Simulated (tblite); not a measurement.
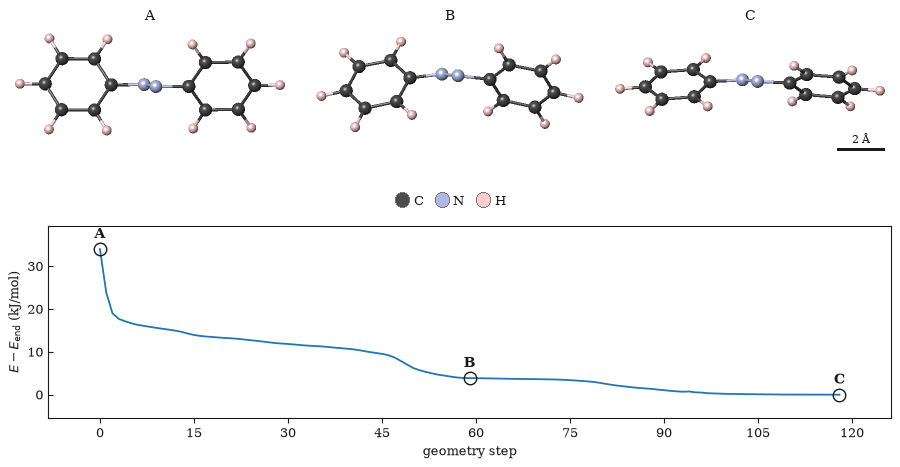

Frames of a relaxation of C₁₂H₁₀N₂, marked on the history of the run. The picture is a ball-and-stick view, seen face on.

Computed with tblite 0.8.0, GFN2-xTB geometry optimisation, gas phase. 

Describe the path.

Answer. After 118 geometry steps the energy has fallen by 34.0 kJ/mol. The largest moves after the best rigid fit, 1.44 Å, are those of H atoms. Largest moves by element: H 1.44 Å, C 0.82 Å, N 0.23 Å. Near-neighbour distances that change, for instance: C–N 1.406 → 1.379 Å, C–C 1.405 → 1.379 Å, N–N 1.244 → 1.266 Å, C–H 1.090 → 1.080 Å. Among the angles between lasting bonds that change: N–N–C 111.0° → 117.2°, C–N–N 111.6° → 117.3°, C–C–H 119.3° → 121.5°. Groups turn about C–N by about 40°, C–N by about 35°. The run took 2.1 s on 2 threads of Intel(R) Xeon(R) Processor, on a shared host. From step 0 to 59: H atoms move most (0.93 Å), energy −30.1 kJ/mol. From step 59 to 118: H atoms move most (0.89 Å), energy −3.87 kJ/mol.
